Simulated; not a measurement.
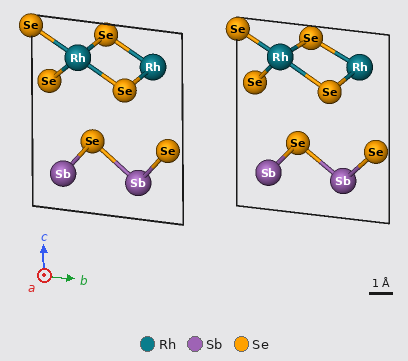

Two geometries of crystalline SbRhSe$_{3}$ (built on the BiSbTe3-160 type type), drawn at one scale. One is the start of a relaxation, the other its converged end. Style: ball-and-stick. Shown: the cell of the calculation, reduced to other axes, along the a axis. Lengths and directions refer to the drawn axes.

Method: DFT, PBEsol, plane waves, PAW. Set-up: plane-wave cutoff 420 eV; k-point mesh 6 × 6 × 4; occupations fermi dirac; smearing width 0.05 eV; no spin polarisation; cell and atoms relaxed; force threshold 0.01 eV/Å; at most 120 steps.

**Which of the two is the end point?**

The left one is the relaxed one. Case: shaken. The atom that moves furthest relative to the cell is a Rh atom (0.17 Å along [0 2 −1]). By element the largest moves are Rh 0.17 Å, Se 0.11 Å, Sb 0.09 Å. The volume changes by −1.9 %, with a 3.931 → 3.854 Å (−1.9 %), b 6.754 → 6.677 Å (−1.1 %), c 8.514 → 8.629 Å (+1.4 %), α 96.5° → 97.4°, γ 90.2° → 90.0°. Some distances before and after: Rh–Se 2.240 → 2.509 Å, Sb–Se 3.188 → 3.021 Å, Rh–Se 2.670 → 2.517 Å, Sb–Se 3.159 → 3.014 Å. Among the angles between lasting bonds that change: Se–Rh–Se 171.1° → 179.7°, Rh–Se–Rh 107.9° → 100.4°, Sb–Se–Sb 96.8° → 90.2°. Within 0.06 Å the space group is P1 at the start and R3m at the end; at a tighter tolerance small leftover displacements or strains of the cell lower it. After 5 accepted moves (7 points after the start) the energy has fallen by 0.676 eV per cell of the calculation. The largest force component goes from 3.1 to 0.0043 eV/Å. Pressure: 0.18 GPa at the start and 0.00 GPa at the end. The line search rejected the trial step at point 5 of the run. The SCF was repeated once at an unchanged geometry on a basis and grid sized afresh for the cell, which shifted the energy by 1.0 meV per cell of the calculation at most.

The PBEsol relaxation behind this (10 atoms in its input) took 12 min of wall time on 2 threads of Arm Neoverse V1, with a peak memory of 1.3 GiB. Launch command: `dft run input.yaml --threads 2 --pin off --max-ram 2211MiB --backend cpu --events-out ev --progress --plain --runs-dir out`. The host was shared, so the time is rough. The program was a development build.
